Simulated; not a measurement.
# Run report: BHS, geometry relaxation

- system: BHS (hydrogen boron sulfide)
- method: r2SCAN/def2-TZVP, RKS

The geometry comes from this level: PBE0-D4/def2-TZVP. Figures and captions count atoms from 1; the log counts them from 0 in places.

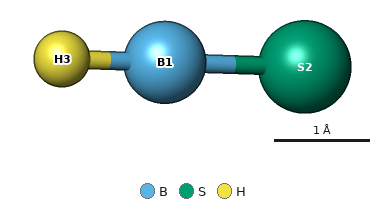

The structure as given in the input (ball-and-stick view, seen at a tilt; atoms are numbered from 1 in the order of the input). Bond lengths as drawn: B–H 1.17 Å and B–S 1.60 Å.

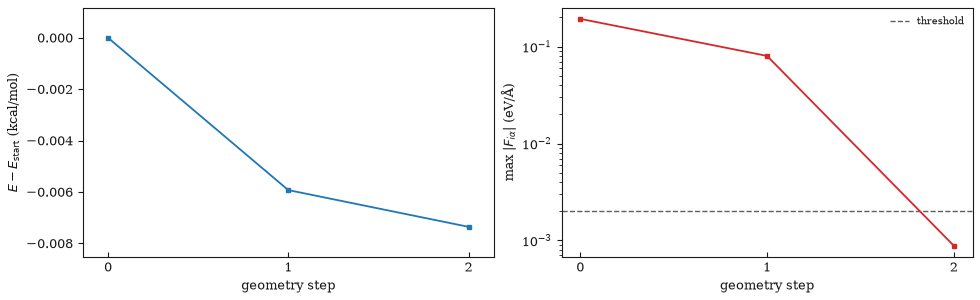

Progress of the relaxation, step by step (the first geometry is step 0 here and step 1 in the log). After 2 geometry steps the energy has fallen by 0.01 kcal/mol. Largest force component: 0.19 eV/Å at the start, 0.00088 eV/Å at the end. The atoms keep their places after the best rigid fit (all moves are under 0.005 Å).

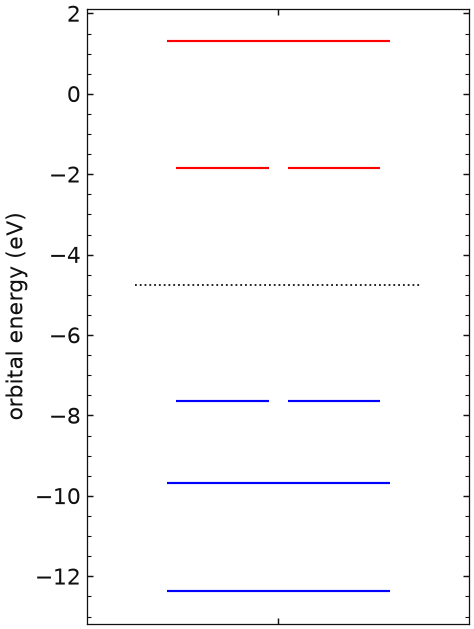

Orbital energies near the frontier; the dotted line parts filled from empty levels, and levels within 0.02 eV of each other stand side by side. Highest filled −7.64 eV, lowest empty −1.85 eV, 5.79 eV apart.

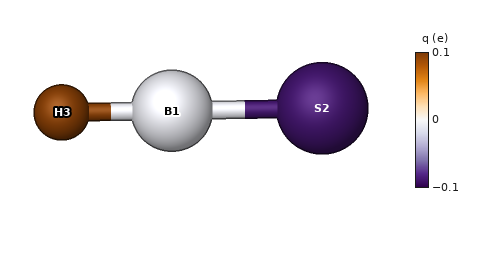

Mulliken charges, as the colour of each atom (ball-and-stick view, seen at a tilt; atoms are numbered from 1 in the order of the input). By element: B −0.01, S −0.09 and H +0.10 e.

These pictures come from the run below.

**Input**
```yaml
crystal:
  periodic: [false, false, false]
  atoms:
    - {symbol: B, position_ang: [-0.038660, -0.014560, 0.134750]}
    - {symbol: S, position_ang: [0.399170, 0.147640, -1.393290]}
    - {symbol: H, position_ang: [-0.360510, -0.133080, 1.258530]}
basis:
  gaussian: {orbitals: def2-TZVP}
hamiltonian: {xc: r2scan}
relax: {f_tol: 0.002}
output: {orbitals: {seedname: orbitals}}
```

Run as:
```bash
dft run run.yaml --threads 1 --pin off --max-ram 3480MiB --events-out events.jsonl --progress --plain --runs-dir runs
```

**The program's output**
```
The last accepted step is kept in runs//last_step.txt (removed where the run ends without a failure and the disk answers)
Functional definition: r2SCAN
  name "r2SCAN"
  parameter k0 = 0.174
  parameter k1 = 0.065
  parameter a1 = 4.9479
  exchange = r2scan_x(k0 = k0, k1 = k1, a1 = a1)
  correlation = r2scan_c
474 factors; their error is unknown
mean field evaluation 1: about -11525.3419 eV, gradient 2.6e1 eV
mean field evaluation 2: about -11521.6423 eV, gradient 4.1e1 eV
mean field evaluation 4: about -11527.3871 eV, gradient 1.7e0 eV
mean field evaluation 8: about -11527.3870 eV, gradient 4.3e-2 eV
mean field -11527.38701724 eV, -423.6236593400 hartree, gradient 1.3e-5 eV, S^2 0.000000; 0 other end points of the search recorded, 0 dependent functions left out
the calculation of the forces begins
reference -11527.38702654 eV, -423.6236596818 hartree; 11, 11 occupied and 63, 63 virtual orbitals, 474 factors
relax step   1: F+E_penalty+E_count = -11527.38701724 eV  Δ(F+E_penalty+E_count) = +0.000e0 eV  max|allowed force component| = 1.935e-1 eV/Å  Δτ_max = 0.0000 Å  (27 SCF iters, accepted)
these checks for a lower state are left out or cut short: starts, cluster_reference, orbital_swaps, neighbouring_geometries, increment
474 factors; their error is unknown
mean field evaluation 16: about -11527.3949 eV, gradient 1.7e-1 eV
mean field -11527.38727362 eV, -423.6236687618 hartree, gradient 2.3e-5 eV, S^2 0.000000; 0 other end points of the search recorded, 0 dependent functions left out
the calculation of the forces begins
reference -11527.38728292 eV, -423.6236691037 hartree; 11, 11 occupied and 63, 63 virtual orbitals, 474 factors
relax step   2: F+E_penalty+E_count = -11527.38727362 eV  Δ(F+E_penalty+E_count) = -2.564e-4 eV  max|allowed force component| = 8.023e-2 eV/Å  Δτ_max = 0.0010 Å  (24 SCF iters, accepted)
these checks for a lower state are left out or cut short: starts, cluster_reference, orbital_swaps, neighbouring_geometries, increment
474 factors; their error is unknown
mean field -11527.38733596 eV, -423.6236710529 hartree, gradient 2.0e-5 eV, S^2 0.000000; 0 other end points of the search recorded, 0 dependent functions left out
the calculation of the forces begins
reference -11527.38734527 eV, -423.6236713949 hartree; 11, 11 occupied and 63, 63 virtual orbitals, 474 factors
relax step   3: F+E_penalty+E_count = -11527.38733596 eV  Δ(F+E_penalty+E_count) = -6.234e-5 eV  max|allowed force component| = 8.824e-4 eV/Å  Δτ_max = 0.0010 Å  (24 SCF iters, accepted)
474 factors; their error is unknown
mean field evaluation 32: about -11525.3695 eV, gradient 2.6e1 eV
mean field -11527.38733596 eV, -423.6236710529 hartree, gradient 2.0e-5 eV, S^2 0.000000; 1 other end points of the search recorded, 0 dependent functions left out
the calculation of the forces begins
reference -11527.38734527 eV, -423.6236713949 hartree; 11, 11 occupied and 63, 63 virtual orbitals, 474 factors
Total energy: -11527.38734527 eV, -423.6236713949 hartree
Atom 0 at    -0.039068    -0.014525     0.136308 Å, force     0.000135     0.000647    -0.000043 eV/Å
Atom 1 at     0.399687     0.147752    -1.395154 Å, force     0.000188    -0.000183    -0.000840 eV/Å
Atom 2 at    -0.360620    -0.133227     1.258836 Å, force    -0.000324    -0.000464     0.000882 eV/Å
Dipole moment:    -0.079588    -0.029432     0.277803 e Å
```

**Trajectory as extended XYZ (Å, eV, eV/Å), 3 frames, from step=1 to step=3**
```
3
Properties=species:S:1:pos:R:3:forces:R:3 step=1 energy=-11527.38702
B    -0.0387   -0.0146    0.1348   -0.0551  -0.0185   0.1935
S     0.3992    0.1476   -1.3933    0.0459   0.0162  -0.1608
H    -0.3605   -0.1331    1.2585    0.0091   0.0023  -0.0327
3
Properties=species:S:1:pos:R:3:forces:R:3 step=2 energy=-11527.38727
B    -0.0389   -0.0146    0.1357   -0.0227  -0.0071   0.0802
S     0.3994    0.1477   -1.3942    0.0207   0.0071  -0.0727
H    -0.3605   -0.1331    1.2585    0.0020   0.0000  -0.0076
3
Properties=species:S:1:pos:R:3:forces:R:3 step=3 energy=-11527.38734
B    -0.0391   -0.0145    0.1363    0.0001   0.0006   0.0000
S     0.3997    0.1478   -1.3952    0.0002  -0.0002  -0.0008
H    -0.3606   -0.1332    1.2588   -0.0003  -0.0005   0.0009
```

**Results in brief**

- outcome: converged
- total energy: −423.623671 hartree
- basis functions: 74
- largest force: 0.001 eV/Å
- SCF solution under orbital rotations: stable
- HOMO: −7.64 eV
- LUMO: −1.85 eV
- dipole moment: 1.40 D
- hardware: 1 thread of Arm Neoverse V1, 24 GiB of memory available, shared host
- wall time: 6.9 s
- peak memory: 0.11 GiB
